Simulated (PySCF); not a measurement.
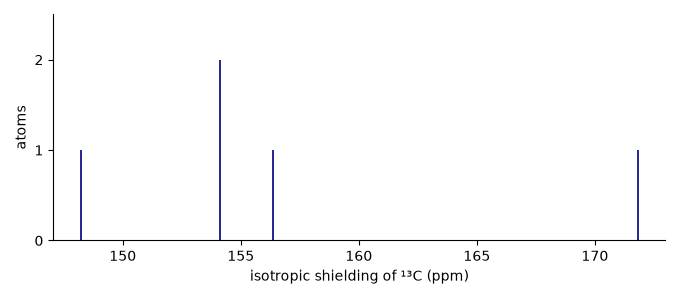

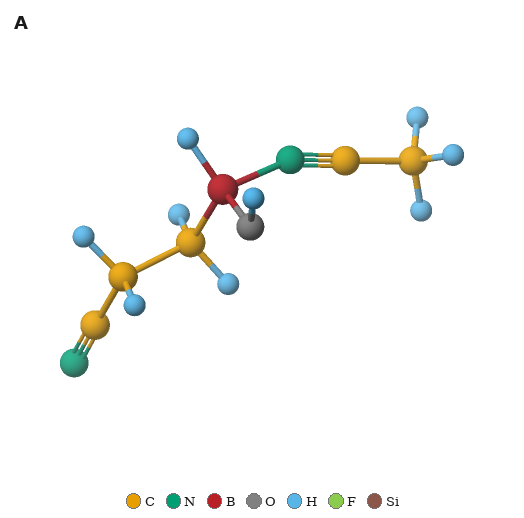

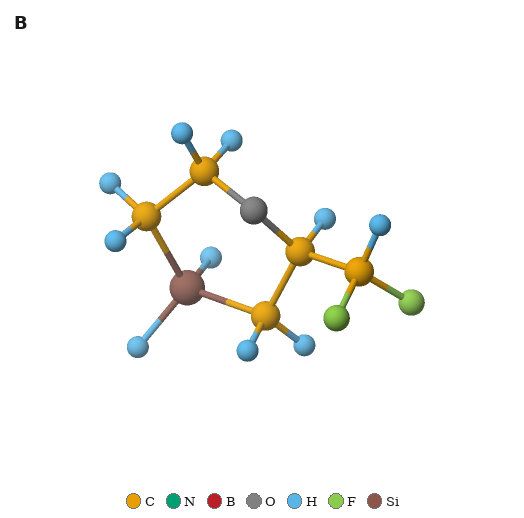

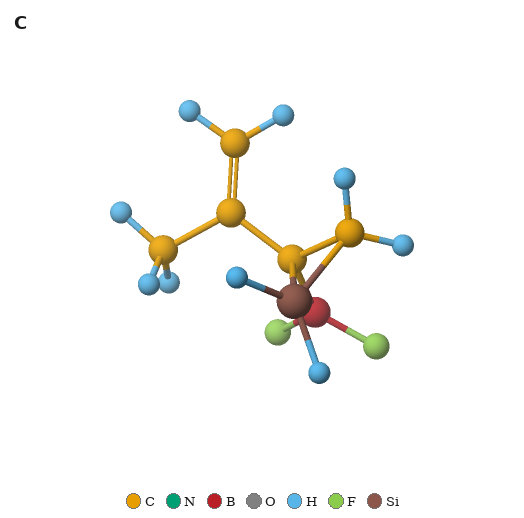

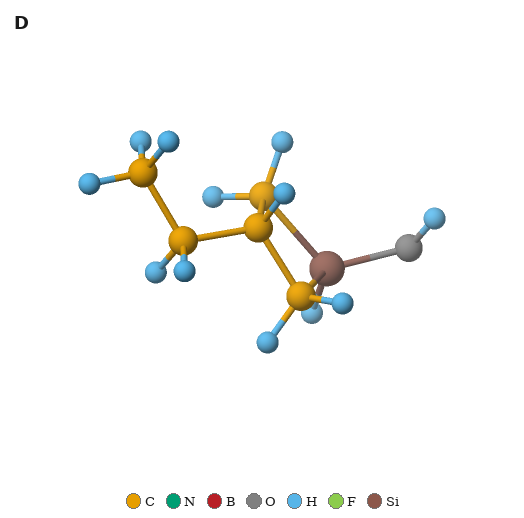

The sticks are computed shieldings of one of the molecules, for one fixed geometry (GFN2-xTB) with near-equal lines merged to their mean. Low shielding means a high chemical shift. Method: GIAO PBE0/pcSseg-1 NMR shielding, non-relativistic, gas phase (PySCF 2.14.0).

> Match the spectrum to a structure.

D, `CC[C@H]1C[Si@H](O)C1`. Its 5 C atoms give lines at 148.2, 154.1 (2 atoms), 156.4, 171.8 ppm.

The geometry is semi-empirical. Around B, Si such bond lengths and angles can be off by a tenth of an ångström or more and by several degrees, and values that hang on the shape move with them.

Run times: 4 timed runs behind this (PBE0/pcSseg-1 NMR shielding; inputs of 18 to 19 atoms) took 51 to 85 s of wall time each, on one thread of Arm Neoverse N1. The hosts were shared with other jobs, which can slow a run.
